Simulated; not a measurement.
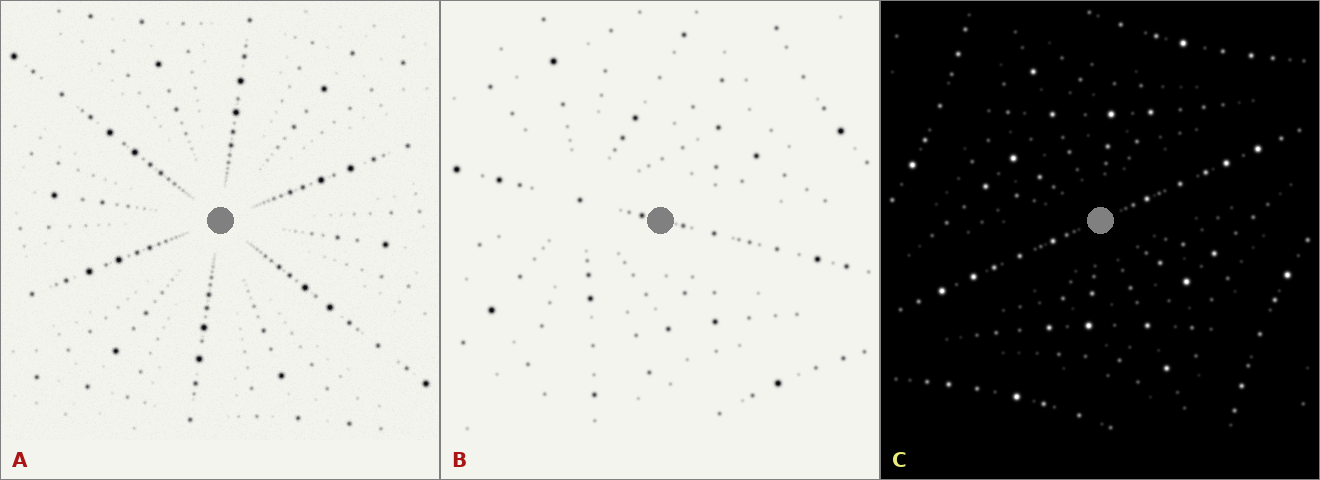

Simulated back-reflection Laue patterns (white X-rays, 0.45 to 2.2 Å, flat plate covering ±45° about the beam, kinematic intensities, seen from the source). Crystal: ThGa2, space group P6/mmm (No. 191), a = 4.235 Å, c = 4.285 Å (hexagonal axes). Structure: coordinates from a relaxation at fixed volume with DFT r2SCAN, scalar-relativistic, plane waves, PAW.

```cif
data_structure
_symmetry_space_group_name_H-M 'P6/mmm'
_symmetry_Int_Tables_number 191
_cell_length_a 4.2351
_cell_length_b 4.2351
_cell_length_c 4.2850
_cell_angle_alpha 90.000
_cell_angle_beta 90.000
_cell_angle_gamma 120.000
_cell_volume 66.56
loop_
_atom_site_label
_atom_site_type_symbol
_atom_site_symmetry_multiplicity
_atom_site_Wyckoff_symbol
_atom_site_fract_x
_atom_site_fract_y
_atom_site_fract_z
_atom_site_occupancy
Th1 Th 1 a 0.00000 0.00000 0.00000 1
Ga1 Ga 2 d 0.33333 0.66667 0.50000 1
```

The directions [001], [100], [211] point towards the source, in some order. Which is which?

Answer. A: [001], symmetry 6mm (a sixfold axis with mirror lines). B: [211], symmetry m (one mirror line). C: [100], symmetry 2mm (a twofold axis with two mirror lines). The Laue class is 6/mmm.

Time and hardware: the r2SCAN fixed-volume relaxation behind this (3 atoms in its input) took 9.7 s of wall time on 4 threads of Arm Neoverse V1, with a peak memory of 0.61 GiB. The command was `dft run input.yaml --threads 4 --pin off --max-ram 8192MiB --backend cpu --events-out ev --progress --plain --runs-dir out`. The host was shared with other jobs. The program was a development build.
